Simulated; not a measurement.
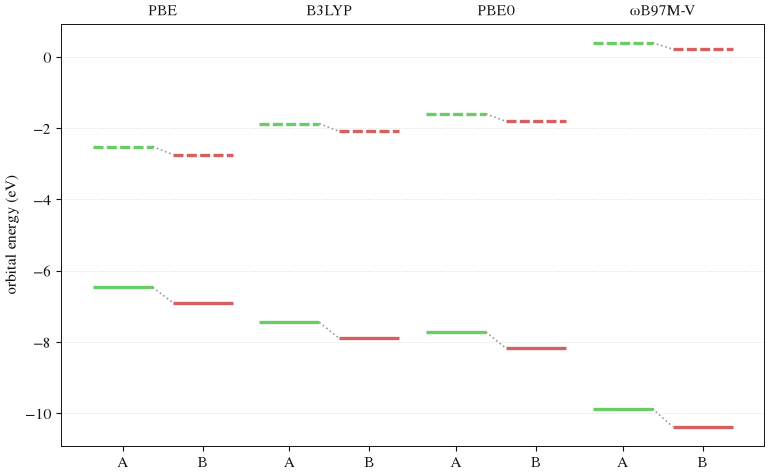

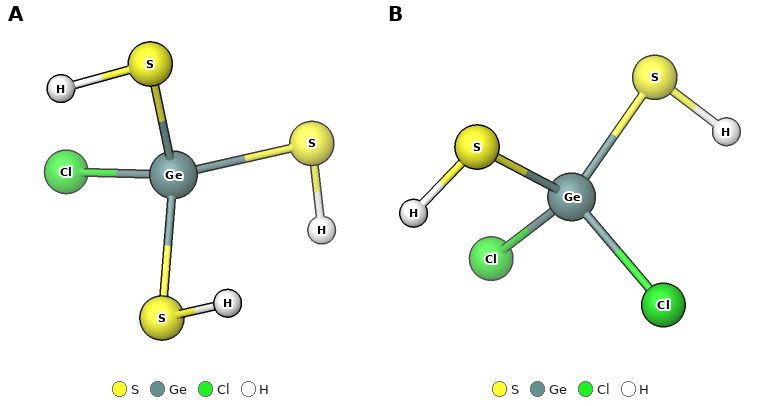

One change: A, GeH₃S₃Cl (SMILES [SH][Ge]([SH])([SH])[Cl]), becomes B, GeH₂S₂Cl₂ (SMILES [SH][Ge]([SH])([Cl])[Cl]). SH on Ge is replaced by Cl. HOMO (solid) and LUMO (dashed) computed in def2-TZVPP at PBE0-D4/def2-TZVP geometries, both minima by their frequencies, gas phase. Empty levels above zero depend strongly on the basis.

What does the change do to HOMO and LUMO?

PBE: the HOMO falls by 0.42 eV, the LUMO falls by 0.23 eV, and the separation goes from 3.95 to 4.15 eV. B3LYP: the HOMO falls by 0.45 eV, the LUMO falls by 0.22 eV, and the separation goes from 5.58 to 5.81 eV. PBE0: the HOMO falls by 0.46 eV, the LUMO falls by 0.21 eV, and the separation goes from 6.12 to 6.37 eV. ωB97M-V: the HOMO falls by 0.51 eV, the LUMO falls by 0.17 eV, and the separation goes from 10.26 to 10.60 eV.

Do the functionals agree on the effect?

They agree on the direction for both levels; the HOMO shift lies between −0.51 and −0.42 eV and the LUMO shift between −0.23 and −0.17 eV, while the separations themselves differ by up to 6.4 eV between functionals.
